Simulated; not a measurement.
# A defect in a wire: armchair BN nanoribbon (N = 3, H edges), P in place of one edge or surface N, part 2 of 4

Aim: how much does this defect scatter, and at which energies?

DFT PBE, plane waves, PAW; relaxation of a wire's period (the session's first sound run).

So far. Step 2 (The relaxed wire): The cell's length comes to 4.423 Å with spin left out.

## Step 3: The perfect wire

This step: DFT PBE, plane waves, PAW; channels and complex bands of a perfect wire.

At the relaxed period the Bloch states of the perfect wire are found at each energy: those that move forward count the open channels, and those that decay describe how a disturbance dies away inside the wire itself. An energy step of 0.035 eV is under the 0.039 eV that the program asks for its thermal average at 300 K.

Contents of input.yaml:

```yaml
crystal:
  lattice:
    - [11.503, 0.0, 0.0]
    - [0.0, 7.0, 0.0]
    - [0.0, 0.0, 4.4233325404]
  atoms:
    - { symbol: B, position: [0.392216367, 0.5, 0.004912244] }
    - { symbol: B, position: [0.607812504, 0.5, 0.004912244] }
    - { symbol: "N", position: [0.394732739, 0.5, 0.326165498] }
    - { symbol: "N", position: [0.605296131, 0.5, 0.326165498] }
    - { symbol: H, position: [0.317739694, 0.5, 0.438110253] }
    - { symbol: H, position: [0.682289177, 0.5, 0.438110253] }
    - { symbol: B, position: [0.500014435, 0.5, 0.502744501] }
    - { symbol: "N", position: [0.500014435, 0.5, 0.834653632] }
    - { symbol: H, position: [0.29903744, 0.5, 0.880503743] }
    - { symbol: H, position: [0.700991431, 0.5, 0.880503743] }
kpoints:
  mp_grid: { grid: [1, 1, 19] }
scf:
  occupations: { method: fermi_dirac, width: 0.05 }
hamiltonian:
  xc: pbe
output:
  transmission:
    e_range: [-1.26, 1.26]
    de: 0.035
    kmesh: [1, 1]
    reduced_basis: true
    leads: [[0, 0]]
basis:
  ecutwfc: "350 eV"
```

Started as:

```
$ dft run input.yaml --threads 4 --pin off --max-ram 16384MiB --backend cpu --events-out ev --progress --plain --runs-dir out
```

Numbers of over 12 decimals in the logs are rounded to 6 here.

The log of the run:

```text
Warning: basis.ecutwfc = 350 eV is below the records' recommended 420 eV, and the density's cutoff is lower with it unless basis.ecutrho_ratio is high enough to keep the records' density cutoff: compare with a run at a higher cutoff
[...]
Crystal: 10 atoms, lattice volume = 356.171 Å³
Basis set: ecut = 350 eV, 5335 PW (Γ)
Bands: 24, of which v1, the nominal top of the filled ones, is band 14 counted from 1 (13 counted from 0)
Symmetry: 4 space group operations
[...]
k-points: 10 of 19 (time reversal used)
[...]
SCF iter   1: F=—  HF=-1689.545469 eV  |F-HF|=—  |Δ(HF+E_count)|=         —  Δρ=2.49e-3  dr2=1.28e-2  ethr=1.77e-3  ⟨swp⟩=7.3  Hψ=1435  notcnv=0  defer=1
[...]
SCF iter   7: F=-1689.551049 eV  HF=-1689.551049 eV  |F-HF|=2.41e-8  |Δ(HF+E_count)|=   4.44e-8  Δρ=3.37e-6  dr2=2.19e-8  ethr=3.57e-10  ⟨swp⟩=11.7  Hψ=1188  notcnv=0
SCF 1 converged in 7 iterations: F = -1689.551049 eV  dr2 = 2.19e-8
[...]
transmission: 5 of 30 steps passed
transmission: 10 of 30 steps passed
[...]
transmission: 30 of 30 steps passed
Second SCF, for the conductance: iteration 1, dr2 3.856e-8 eV
Second SCF, for the conductance: iteration 2, dr2 1.116e-8 eV
Second SCF, for the conductance: iteration 3, dr2 2.254e-9 eV
transmission: 5 of 30 steps passed
transmission: 10 of 30 steps passed
[...]
transmission: 30 of 30 steps passed
SCF converged after 7 iterations
Free energy (F): -1689.551049 eV
[...]
Internal energy: -1689.551049 eV  (E = F + TS)
E sigma→0 (E₀):  -1689.551049 eV
Fermi energy:    -1.904175 eV
[...]
--- Band table (eV; the first three rows and the last of 10) ---
  k-point 0: bands = [... 10 lower, -6.5461, -5.4508, -5.2232, -4.2228, 0.4157, 0.7696, 1.4930, 1.5454, ... 6 higher]
  k-point 1: bands = [... 10 lower, -6.5269, -5.4738, -5.2184, -4.2719, 0.4642, 0.7859, 1.4674, 1.5657, ... 6 higher]
  k-point 2: bands = [... 10 lower, -6.4862, -5.5399, -5.2038, -4.4123, 0.6018, 0.8350, 1.3949, 1.6268, ... 6 higher]
  k-point 9: bands = [... 10 lower, -6.7674, -6.3422, -6.2677, -5.0291, 0.6454, 2.0121, 2.4201, 2.7533, ... 6 higher]
--- Transmission ---
  basis      : 591 plane waves across, 5 finite elements along
  points     : 1, standing for a mesh of 1 x 1
  filling    : by a second SCF (3 iterations) under fermi_dirac of width 0.025852 eV on a mesh of 1 x 1 x 23, whose Fermi level is -1.903513 eV
  energies   : 73 from -1.260000 to 1.260000 eV about the Fermi level, 0.035000 eV apart; the leads are filled to 0.000000 eV, and channels, transmission and decay are at 0.000000 eV
  crystal 0  : N3H4B3, at the sites [0, 0], period 4.4233 Å: whole cells are its period
    offset         : up to 0.0000 Å between an atom of the period and one for which it stands
    channels       : 0.000000e0 a spin
    conductance    : none, crystal 0 has no channel at the energies, or these end too early or step too widely for 300 K: set another output.transmission.e_range or a lower de, or, where they end at an eighth of basis.ecutwfc, a higher one
    slowest decay  : 0.3476 /Å at (0.0000, 0.0000)
```

Elapsed: 62 s, on 4 threads of Arm Neoverse V1, shared host; peak memory 0.65 GiB; 3.2 min of CPU time.

The column dr2 measures how far the density is from self-consistency, as an energy; F and HF (Harris–Foulkes) agree once it is small.

Numbers from this step:

```yaml
channels_at_the_energy_nearest_the_fermi_level_one_spin: 0
slowest_decay_in_the_lead_at_the_energy_nearest_the_fermi_level: 0.3476 Å⁻¹
band_gap: 4.638 eV
```

The open channels of the lead, one spin stays at 0 for energy from -1.26 to 1.26 eV.

The slowest values at each energy, most degenerate partners merged, listed up to 1.5 1/Å. Table of Im kz of the slowest decaying states by energy, zero at the Fermi level:

| energy (eV) | decay 1 (Å⁻¹) | decay 2 (Å⁻¹) | decay 3 (Å⁻¹) | decay 4 (Å⁻¹) |
| --- | --- | --- | --- | --- |
| -1.2600 | 0.295 | 0.537 | 0.539 | 0.591 |
| -1.0150 | 0.315 | 0.543 | 0.551 | 0.595 |
| -0.7350 | 0.331 | 0.549 | 0.563 | 0.598 |
| -0.4900 | 0.340 | 0.552 | 0.571 | 0.599 |
| -0.2450 | 0.346 | 0.554 | 0.578 | 0.600 |
| 0.0000 | 0.348 | 0.555 | 0.583 | 0.600 |
| 0.2450 | 0.346 | 0.555 | 0.586 | 0.599 |
| 0.4900 | 0.341 | 0.553 | 0.580 | 0.588 |
| 0.7350 | 0.331 | 0.551 | 0.557 | 0.589 |
| 1.0150 | 0.315 | 0.526 | 0.546 | 0.588 |
| 1.2600 | 0.296 | 0.493 | 0.541 | 0.585 |

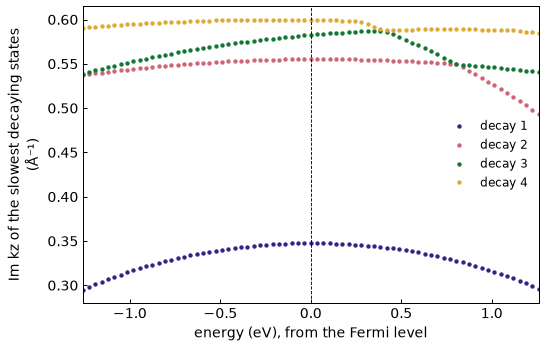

Im kz of the slowest decaying states, plotted against energy.

By hand: a barrier of this wire, of length L, would pass T ∝ exp(−2κL) at this energy; with κ = 0.348 Å⁻¹ one decade takes ln 10 / (2κ) = 3.31 Å.

At the computed energy nearest the Fermi level there are 0 channels a spin; the gap is 4.64 eV.

[end of part 2 of 4]

[Logs are printed without paths, hosts, clocks, repeated set-up lines and the standing remarks that a program may print on its own settings, such as how far it seeks lower states.]

[Hosts, paths, dates, database ids (printed as entryN), source tags and the programs' standing remarks are cut or masked in the printed files.]
